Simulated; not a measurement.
Run report: CH5AlCl2F2, molecular dynamics (part 1 of 4)

System: CH5AlCl2F2.
Method: RKS r2SCANh-D4/def2-SVP.

It belongs to a series of runs on one base structure; here: dynamics from the highest image of the converged band. Figures and captions count atoms from 1; the log counts them from 0 in places.

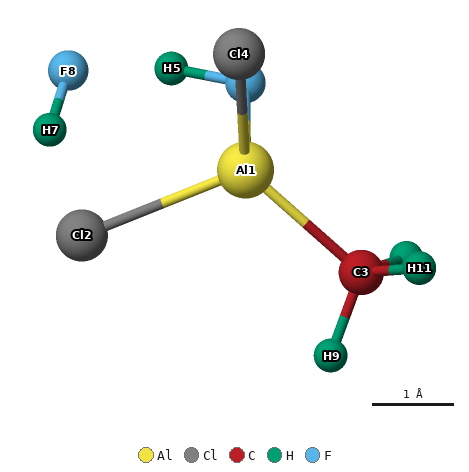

*The structure as given in the input (ball-and-stick view, seen at a tilt; atoms are numbered from 1 in the order of the input). Sticks mark near contacts.*

### Key numbers

| quantity | value |
| --- | --- |
| outcome | finished |
| mean temperature over the second half | 176 K |
| trajectory | 200 steps, 100 fs |
| ensemble | nve |
| temperature in the input | 300.0 K |
| time step | 0.5 fs |
| potential energy (last step) | −38179.4359 eV |
| mean-field energy (last step) | −38179.3655 eV |
| largest force (length of the vector) (last step) | 1.593 eV/Å |
| hardware | 4 threads of Arm Neoverse N1, 16 GiB of memory available, shared host |
| wall time | 18 min (CPU time 71 min) |
| peak memory | 0.35 GiB |

So short a trajectory is not equilibrated.

### The input
```yaml
crystal:
  periodic: [false, false, false]
  atoms:
    - { symbol: Al, position_ang: [0.065481, -0.392286, 0.549214] }
    - { symbol: Cl, position_ang: [-1.313334, 1.297875, 0.965786] }
    - { symbol: C, position_ang: [-0.653048, -1.764072, -0.603235] }
    - { symbol: Cl, position_ang: [1.244023, -0.789213, 2.257874] }
    - { symbol: H, position_ang: [1.152546, 1.663906, -0.394471] }
    - { symbol: F, position_ang: [1.237648, 0.651409, -0.510701] }
    - { symbol: H, position_ang: [-0.076224, 2.593397, 0.360899] }
    - { symbol: F, position_ang: [0.751052, 2.881621, -0.083305] }
    - { symbol: H, position_ang: [-1.74243, -1.660444, -0.718406] }
    - { symbol: H, position_ang: [-0.211655, -1.709232, -1.610476] }
    - { symbol: H, position_ang: [-0.454056, -2.773063, -0.21308] }
basis:
  gaussian: { orbitals: def2-SVP }
hamiltonian:
  xc: r2scanh
  dispersion: d4
md:
  timestep: 0.5
  n_steps: 200
  ensemble: nve
  temperature: 300.0
  initial_velocities: maxwell_boltzmann
  seed: 8224
```

Launch command:
```bash
dft run input.yaml --threads 4 --pin off --max-ram 5120MiB --backend cpu --events-out ev --progress --plain --runs-dir out
```

### What the program printed
```
Engine: dft, aarch64-unknown-linux-gnu
Functional definition: r2SCANh
  parameter a = 0.1
  parameter k0 = 0.174
  parameter k1 = 0.065
  parameter a1 = 4.9479
  exchange = (1 - a)*r2scan_x(k0 = k0, k1 = k1, a1 = a1) + a*exact_x
  correlation = r2scan_c
1232 factors; integrals over basis functions are off by at most 4.0e-4 eV
mean field evaluation 1: about -38172.8134 eV, gradient 5.6e1 eV
mean field evaluation 2: about -38169.4315 eV, gradient 6.5e1 eV
mean field evaluation 4: about -38179.4823 eV, gradient 1.8e0 eV
mean field evaluation 8: about -38179.4986 eV, gradient 1.2e-1 eV
mean field evaluation 16: about -38179.4987 eV, gradient 4.7e-5 eV
mean field -38179.49865522 eV, -1403.0706965858 hartree, gradient 4.7e-5 eV, S^2 0.000000; 0 other end points of the search recorded, 0 dependent functions left out
the calculation of the forces begins
reference -38179.49866483 eV, -1403.0706969387 hartree; 38, 38 occupied and 83, 83 virtual orbitals, 1232 factors
md step     0: t =     0.00 fs  T =   300.0 K  F+E_penalty+E_count = -38179.56883569 eV  E_kin = 0.349002 eV  conserved = -38179.21983369 eV  (26 SCF iters)
these checks for a lower state are left out or cut short: starts, cluster_reference, orbital_swaps, neighbouring_geometries, increment
1232 factors; integrals over basis functions are off by at most 4.0e-4 eV
mean field -38179.49094492 eV, -1403.0704132373 hartree, gradient 1.0e-5 eV, S^2 0.000000; 0 other end points of the search recorded, 0 dependent functions left out
the calculation of the forces begins
reference -38179.49095453 eV, -1403.0704135904 hartree; 38, 38 occupied and 83, 83 virtual orbitals, 1232 factors
md step     1: t =     0.50 fs  T =   293.5 K  F+E_penalty+E_count = -38179.56112812 eV  E_kin = 0.341441 eV  conserved = -38179.21968719 eV  (28 SCF iters)
[... from here on the SCF iterations and repeated set-up lines of each step are left out, up to the last step ...]
md step     2: t =     1.00 fs  T =   276.0 K  F+E_penalty+E_count = -38179.54048366 eV  E_kin = 0.321132 eV  conserved = -38179.21935167 eV  (28 SCF iters)
md step     3: t =     1.50 fs  T =   252.1 K  F+E_penalty+E_count = -38179.51215388 eV  E_kin = 0.293224 eV  conserved = -38179.21892977 eV  (28 SCF iters)
md step     4: t =     2.00 fs  T =   227.2 K  F+E_penalty+E_count = -38179.48281701 eV  E_kin = 0.264291 eV  conserved = -38179.21852590 eV  (28 SCF iters)
md step     5: t =     2.50 fs  T =   206.9 K  F+E_penalty+E_count = -38179.45889146 eV  E_kin = 0.240658 eV  conserved = -38179.21823345 eV  (28 SCF iters)
md step     6: t =     3.00 fs  T =   195.0 K  F+E_penalty+E_count = -38179.44502207 eV  E_kin = 0.226899 eV  conserved = -38179.21812328 eV  (28 SCF iters)
md step     7: t =     3.50 fs  T =   193.2 K  F+E_penalty+E_count = -38179.44295400 eV  E_kin = 0.224727 eV  conserved = -38179.21822670 eV  (28 SCF iters)
md step     8: t =     4.00 fs  T =   199.9 K  F+E_penalty+E_count = -38179.45105444 eV  E_kin = 0.232532 eV  conserved = -38179.21852235 eV  (28 SCF iters)
md step     9: t =     4.50 fs  T =   211.2 K  F+E_penalty+E_count = -38179.46467073 eV  E_kin = 0.245734 eV  conserved = -38179.21893707 eV  (28 SCF iters)
md step    10: t =     5.00 fs  T =   221.7 K  F+E_penalty+E_count = -38179.47730691 eV  E_kin = 0.257947 eV  conserved = -38179.21936035 eV  (28 SCF iters)
md step    11: t =     5.50 fs  T =   225.8 K  F+E_penalty+E_count = -38179.48239736 eV  E_kin = 0.262734 eV  conserved = -38179.21966373 eV  (28 SCF iters)
md step    12: t =     6.00 fs  T =   219.7 K  F+E_penalty+E_count = -38179.47533961 eV  E_kin = 0.255610 eV  conserved = -38179.21972980 eV  (28 SCF iters)
md step    13: t =     6.50 fs  T =   202.7 K  F+E_penalty+E_count = -38179.45530476 eV  E_kin = 0.235809 eV  conserved = -38179.21949538 eV  (28 SCF iters)
md step    14: t =     7.00 fs  T =   178.0 K  F+E_penalty+E_count = -38179.42613071 eV  E_kin = 0.207125 eV  conserved = -38179.21900591 eV  (28 SCF iters)
md step    15: t =     7.50 fs  T =   152.2 K  F+E_penalty+E_count = -38179.39550870 eV  E_kin = 0.177068 eV  conserved = -38179.21844039 eV  (28 SCF iters)
md step    16: t =     8.00 fs  T =   132.5 K  F+E_penalty+E_count = -38179.37218329 eV  E_kin = 0.154134 eV  conserved = -38179.21804928 eV  (28 SCF iters)
md step    17: t =     8.50 fs  T =   123.9 K  F+E_penalty+E_count = -38179.36215890 eV  E_kin = 0.144147 eV  conserved = -38179.21801210 eV  (29 SCF iters)
md step    18: t =     9.00 fs  T =   127.0 K  F+E_penalty+E_count = -38179.36601749 eV  E_kin = 0.147699 eV  conserved = -38179.21831822 eV  (27 SCF iters)
md step    19: t =     9.50 fs  T =   137.8 K  F+E_penalty+E_count = -38179.37905729 eV  E_kin = 0.160275 eV  conserved = -38179.21878224 eV  (23 SCF iters)
md step    20: t =    10.00 fs  T =   150.3 K  F+E_penalty+E_count = -38179.39404327 eV  E_kin = 0.174867 eV  conserved = -38179.21917628 eV  (29 SCF iters)
md step    21: t =    10.50 fs  T =   159.3 K  F+E_penalty+E_count = -38179.40466112 eV  E_kin = 0.185301 eV  conserved = -38179.21935983 eV  (29 SCF iters)
md step    22: t =    11.00 fs  T =   162.0 K  F+E_penalty+E_count = -38179.40774725 eV  E_kin = 0.188428 eV  conserved = -38179.21931892 eV  (29 SCF iters)
md step    23: t =    11.50 fs  T =   158.6 K  F+E_penalty+E_count = -38179.40363126 eV  E_kin = 0.184505 eV  conserved = -38179.21912635 eV  (29 SCF iters)
md step    24: t =    12.00 fs  T =   151.5 K  F+E_penalty+E_count = -38179.39510868 eV  E_kin = 0.176228 eV  conserved = -38179.21888074 eV  (29 SCF iters)
md step    25: t =    12.50 fs  T =   143.8 K  F+E_penalty+E_count = -38179.38594240 eV  E_kin = 0.167279 eV  conserved = -38179.21866346 eV  (29 SCF iters)
md step    26: t =    13.00 fs  T =   138.4 K  F+E_penalty+E_count = -38179.37956624 eV  E_kin = 0.161043 eV  conserved = -38179.21852323 eV  (29 SCF iters)
md step    27: t =    13.50 fs  T =   137.4 K  F+E_penalty+E_count = -38179.37826843 eV  E_kin = 0.159790 eV  conserved = -38179.21847832 eV  (29 SCF iters)
md step    28: t =    14.00 fs  T =   141.3 K  F+E_penalty+E_count = -38179.38284975 eV  E_kin = 0.164323 eV  conserved = -38179.21852655 eV  (28 SCF iters)
md step    29: t =    14.50 fs  T =   149.5 K  F+E_penalty+E_count = -38179.39262475 eV  E_kin = 0.173971 eV  conserved = -38179.21865395 eV  (30 SCF iters)
md step    30: t =    15.00 fs  T =   160.6 K  F+E_penalty+E_count = -38179.40563918 eV  E_kin = 0.186801 eV  conserved = -38179.21883828 eV  (29 SCF iters)
md step    31: t =    15.50 fs  T =   171.9 K  F+E_penalty+E_count = -38179.41905095 eV  E_kin = 0.200006 eV  conserved = -38179.21904508 eV  (29 SCF iters)
md step    32: t =    16.00 fs  T =   180.9 K  F+E_penalty+E_count = -38179.42972149 eV  E_kin = 0.210501 eV  conserved = -38179.21922026 eV  (29 SCF iters)
md step    33: t =    16.50 fs  T =   185.5 K  F+E_penalty+E_count = -38179.43510030 eV  E_kin = 0.215809 eV  conserved = -38179.21929130 eV  (29 SCF iters)
md step    34: t =    17.00 fs  T =   184.9 K  F+E_penalty+E_count = -38179.43433816 eV  E_kin = 0.215144 eV  conserved = -38179.21919391 eV  (28 SCF iters)
md step    35: t =    17.50 fs  T =   180.7 K  F+E_penalty+E_count = -38179.42919713 eV  E_kin = 0.210273 eV  conserved = -38179.21892412 eV  (28 SCF iters)
md step    36: t =    18.00 fs  T =   176.6 K  F+E_penalty+E_count = -38179.42399247 eV  E_kin = 0.205411 eV  conserved = -38179.21858099 eV  (28 SCF iters)
md step    37: t =    18.50 fs  T =   176.8 K  F+E_penalty+E_count = -38179.42400691 eV  E_kin = 0.205665 eV  conserved = -38179.21834168 eV  (27 SCF iters)
md step    38: t =    19.00 fs  T =   184.4 K  F+E_penalty+E_count = -38179.43281853 eV  E_kin = 0.214463 eV  conserved = -38179.21835558 eV  (28 SCF iters)
md step    39: t =    19.50 fs  T =   199.0 K  F+E_penalty+E_count = -38179.45010394 eV  E_kin = 0.231469 eV  conserved = -38179.21863497 eV  (28 SCF iters)
md step    40: t =    20.00 fs  T =   217.0 K  F+E_penalty+E_count = -38179.47147854 eV  E_kin = 0.252434 eV  conserved = -38179.21904415 eV  (28 SCF iters)
md step    41: t =    20.50 fs  T =   233.1 K  F+E_penalty+E_count = -38179.49052856 eV  E_kin = 0.271135 eV  conserved = -38179.21939375 eV  (28 SCF iters)
md step    42: t =    21.00 fs  T =   242.5 K  F+E_penalty+E_count = -38179.50167463 eV  E_kin = 0.282122 eV  conserved = -38179.21955254 eV  (29 SCF iters)
md step    43: t =    21.50 fs  T =   243.0 K  F+E_penalty+E_count = -38179.50222698 eV  E_kin = 0.282734 eV  conserved = -38179.21949330 eV  (28 SCF iters)
md step    44: t =    22.00 fs  T =   235.2 K  F+E_penalty+E_count = -38179.49289110 eV  E_kin = 0.273619 eV  conserved = -38179.21927175 eV  (28 SCF iters)
md step    45: t =    22.50 fs  T =   221.8 K  F+E_penalty+E_count = -38179.47698292 eV  E_kin = 0.258005 eV  conserved = -38179.21897752 eV  (28 SCF iters)
md step    46: t =    23.00 fs  T =   206.6 K  F+E_penalty+E_count = -38179.45906409 eV  E_kin = 0.240370 eV  conserved = -38179.21869377 eV  (28 SCF iters)
md step    47: t =    23.50 fs  T =   193.5 K  F+E_penalty+E_count = -38179.44362287 eV  E_kin = 0.225144 eV  conserved = -38179.21847849 eV  (29 SCF iters)
md step    48: t =    24.00 fs  T =   185.5 K  F+E_penalty+E_count = -38179.43411527 eV  E_kin = 0.215752 eV  conserved = -38179.21836357 eV  (29 SCF iters)
md step    49: t =    24.50 fs  T =   184.0 K  F+E_penalty+E_count = -38179.43241098 eV  E_kin = 0.214049 eV  conserved = -38179.21836150 eV  (28 SCF iters)
md step    50: t =    25.00 fs  T =   189.2 K  F+E_penalty+E_count = -38179.43855914 eV  E_kin = 0.220087 eV  conserved = -38179.21847189 eV  (29 SCF iters)
md step    51: t =    25.50 fs  T =   199.5 K  F+E_penalty+E_count = -38179.45079123 eV  E_kin = 0.232110 eV  conserved = -38179.21868137 eV  (29 SCF iters)
md step    52: t =    26.00 fs  T =   212.1 K  F+E_penalty+E_count = -38179.46575961 eV  E_kin = 0.246802 eV  conserved = -38179.21895801 eV  (29 SCF iters)
md step    53: t =    26.50 fs  T =   223.4 K  F+E_penalty+E_count = -38179.47908399 eV  E_kin = 0.259838 eV  conserved = -38179.21924560 eV  (28 SCF iters)
md step    54: t =    27.00 fs  T =   229.4 K  F+E_penalty+E_count = -38179.48627753 eV  E_kin = 0.266813 eV  conserved = -38179.21946440 eV  (28 SCF iters)
md step    55: t =    27.50 fs  T =   227.3 K  F+E_penalty+E_count = -38179.48400549 eV  E_kin = 0.264475 eV  conserved = -38179.21953014 eV  (28 SCF iters)
md step    56: t =    28.00 fs  T =   216.6 K  F+E_penalty+E_count = -38179.47136615 eV  E_kin = 0.251973 eV  conserved = -38179.21939274 eV  (28 SCF iters)
md step    57: t =    28.50 fs  T =   199.0 K  F+E_penalty+E_count = -38179.45060280 eV  E_kin = 0.231523 eV  conserved = -38179.21908006 eV  (27 SCF iters)
md step    58: t =    29.00 fs  T =   178.7 K  F+E_penalty+E_count = -38179.42662168 eV  E_kin = 0.207912 eV  conserved = -38179.21870985 eV  (28 SCF iters)
md step    59: t =    29.50 fs  T =   160.5 K  F+E_penalty+E_count = -38179.40517280 eV  E_kin = 0.186731 eV  conserved = -38179.21844174 eV  (28 SCF iters)
md step    60: t =    30.00 fs  T =   147.9 K  F+E_penalty+E_count = -38179.39044427 eV  E_kin = 0.172061 eV  conserved = -38179.21838325 eV  (28 SCF iters)
md step    61: t =    30.50 fs  T =   141.8 K  F+E_penalty+E_count = -38179.38344015 eV  E_kin = 0.164916 eV  conserved = -38179.21852381 eV  (28 SCF iters)
md step    62: t =    31.00 fs  T =   140.4 K  F+E_penalty+E_count = -38179.38209763 eV  E_kin = 0.163344 eV  conserved = -38179.21875389 eV  (28 SCF iters)
md step    63: t =    31.50 fs  T =   140.9 K  F+E_penalty+E_count = -38179.38288552 eV  E_kin = 0.163938 eV  conserved = -38179.21894756 eV  (29 SCF iters)
md step    64: t =    32.00 fs  T =   140.7 K  F+E_penalty+E_count = -38179.38270262 eV  E_kin = 0.163667 eV  conserved = -38179.21903515 eV  (28 SCF iters)
md step    65: t =    32.50 fs  T =   138.4 K  F+E_penalty+E_count = -38179.37999855 eV  E_kin = 0.160981 eV  conserved = -38179.21901736 eV  (28 SCF iters)
md step    66: t =    33.00 fs  T =   134.0 K  F+E_penalty+E_count = -38179.37484755 eV  E_kin = 0.155912 eV  conserved = -38179.21893531 eV  (29 SCF iters)
md step    67: t =    33.50 fs  T =   128.6 K  F+E_penalty+E_count = -38179.36838265 eV  E_kin = 0.149550 eV  conserved = -38179.21883218 eV  (29 SCF iters)
md step    68: t =    34.00 fs  T =   123.3 K  F+E_penalty+E_count = -38179.36214190 eV  E_kin = 0.143407 eV  conserved = -38179.21873494 eV  (28 SCF iters)
md step    69: t =    34.50 fs  T =   119.5 K  F+E_penalty+E_count = -38179.35762172 eV  E_kin = 0.138965 eV  conserved = -38179.21865630 eV  (29 SCF iters)
md step    70: t =    35.00 fs  T =   118.1 K  F+E_penalty+E_count = -38179.35603303 eV  E_kin = 0.137427 eV  conserved = -38179.21860613 eV  (28 SCF iters)
md step    71: t =    35.50 fs  T =   119.9 K  F+E_penalty+E_count = -38179.35811855 eV  E_kin = 0.139521 eV  conserved = -38179.21859755 eV  (28 SCF iters)
md step    72: t =    36.00 fs  T =   124.9 K  F+E_penalty+E_count = -38179.36394402 eV  E_kin = 0.145300 eV  conserved = -38179.21864422 eV  (28 SCF iters)
md step    73: t =    36.50 fs  T =   132.3 K  F+E_penalty+E_count = -38179.37270292 eV  E_kin = 0.153952 eV  conserved = -38179.21875105 eV  (28 SCF iters)
md step    74: t =    37.00 fs  T =   140.8 K  F+E_penalty+E_count = -38179.38267388 eV  E_kin = 0.163771 eV  conserved = -38179.21890282 eV  (28 SCF iters)
md step    75: t =    37.50 fs  T =   148.2 K  F+E_penalty+E_count = -38179.39148936 eV  E_kin = 0.172431 eV  conserved = -38179.21905877 eV  (29 SCF iters)
md step    76: t =    38.00 fs  T =   152.7 K  F+E_penalty+E_count = -38179.39678837 eV  E_kin = 0.177630 eV  conserved = -38179.21915830 eV  (29 SCF iters)
md step    77: t =    38.50 fs  T =   153.0 K  F+E_penalty+E_count = -38179.39714573 eV  E_kin = 0.178003 eV  conserved = -38179.21914281 eV  (27 SCF iters)
md step    78: t =    39.00 fs  T =   149.5 K  F+E_penalty+E_count = -38179.39293394 eV  E_kin = 0.173944 eV  conserved = -38179.21899000 eV  (28 SCF iters)
md step    79: t =    39.50 fs  T =   144.3 K  F+E_penalty+E_count = -38179.38660412 eV  E_kin = 0.167861 eV  conserved = -38179.21874350 eV  (28 SCF iters)
md step    80: t =    40.00 fs  T =   140.5 K  F+E_penalty+E_count = -38179.38197431 eV  E_kin = 0.163465 eV  conserved = -38179.21850931 eV  (28 SCF iters)
md step    81: t =    40.50 fs  T =   141.2 K  F+E_penalty+E_count = -38179.38261959 eV  E_kin = 0.164216 eV  conserved = -38179.21840348 eV  (29 SCF iters)
md step    82: t =    41.00 fs  T =   147.6 K  F+E_penalty+E_count = -38179.39014648 eV  E_kin = 0.171666 eV  conserved = -38179.21848034 eV  (28 SCF iters)
md step    83: t =    41.50 fs  T =   158.8 K  F+E_penalty+E_count = -38179.40339587 eV  E_kin = 0.184699 eV  conserved = -38179.21869721 eV  (28 SCF iters)
md step    84: t =    42.00 fs  T =   172.0 K  F+E_penalty+E_count = -38179.41907494 eV  E_kin = 0.200127 eV  conserved = -38179.21894795 eV  (29 SCF iters)
md step    85: t =    42.50 fs  T =   184.1 K  F+E_penalty+E_count = -38179.43333855 eV  E_kin = 0.214205 eV  conserved = -38179.21913360 eV  (28 SCF iters)
md step    86: t =    43.00 fs  T =   192.6 K  F+E_penalty+E_count = -38179.44329120 eV  E_kin = 0.224079 eV  conserved = -38179.21921237 eV  (28 SCF iters)
md step    87: t =    43.50 fs  T =   196.4 K  F+E_penalty+E_count = -38179.44766830 eV  E_kin = 0.228470 eV  conserved = -38179.21919817 eV  (28 SCF iters)
md step    88: t =    44.00 fs  T =   195.6 K  F+E_penalty+E_count = -38179.44668215 eV  E_kin = 0.227555 eV  conserved = -38179.21912749 eV  (28 SCF iters)
md step    89: t =    44.50 fs  T =   191.2 K  F+E_penalty+E_count = -38179.44149591 eV  E_kin = 0.222467 eV  conserved = -38179.21902930 eV  (28 SCF iters)
md step    90: t =    45.00 fs  T =   184.7 K  F+E_penalty+E_count = -38179.43376941 eV  E_kin = 0.214853 eV  conserved = -38179.21891683 eV  (28 SCF iters)
md step    91: t =    45.50 fs  T =   177.6 K  F+E_penalty+E_count = -38179.42541233 eV  E_kin = 0.206615 eV  conserved = -38179.21879777 eV  (28 SCF iters)
md step    92: t =    46.00 fs  T =   171.7 K  F+E_penalty+E_count = -38179.41842314 eV  E_kin = 0.199738 eV  conserved = -38179.21868514 eV  (28 SCF iters)
md step    93: t =    46.50 fs  T =   168.5 K  F+E_penalty+E_count = -38179.41465437 eV  E_kin = 0.196053 eV  conserved = -38179.21860186 eV  (28 SCF iters)
md step    94: t =    47.00 fs  T =   169.2 K  F+E_penalty+E_count = -38179.41544092 eV  E_kin = 0.196864 eV  conserved = -38179.21857675 eV  (29 SCF iters)
md step    95: t =    47.50 fs  T =   174.1 K  F+E_penalty+E_count = -38179.42115958 eV  E_kin = 0.202527 eV  conserved = -38179.21863297 eV  (30 SCF iters)
md step    96: t =    48.00 fs  T =   182.3 K  F+E_penalty+E_count = -38179.43089552 eV  E_kin = 0.212123 eV  conserved = -38179.21877280 eV  (28 SCF iters)
md step    97: t =    48.50 fs  T =   192.1 K  F+E_penalty+E_count = -38179.44244634 eV  E_kin = 0.223482 eV  conserved = -38179.21896404 eV  (27 SCF iters)
md step    98: t =    49.00 fs  T =   200.9 K  F+E_penalty+E_count = -38179.45285355 eV  E_kin = 0.233714 eV  conserved = -38179.21913958 eV  (28 SCF iters)
md step    99: t =    49.50 fs  T =   206.5 K  F+E_penalty+E_count = -38179.45944150 eV  E_kin = 0.240221 eV  conserved = -38179.21922068 eV  (28 SCF iters)
md step   100: t =    50.00 fs  T =   207.9 K  F+E_penalty+E_count = -38179.46098875 eV  E_kin = 0.241826 eV  conserved = -38179.21916277 eV  (28 SCF iters)
md step   101: t =    50.50 fs  T =   205.8 K  F+E_penalty+E_count = -38179.45835826 eV  E_kin = 0.239363 eV  conserved = -38179.21899512 eV  (28 SCF iters)
md step   102: t =    51.00 fs  T =   202.2 K  F+E_penalty+E_count = -38179.45402395 eV  E_kin = 0.235206 eV  conserved = -38179.21881753 eV  (28 SCF iters)
```
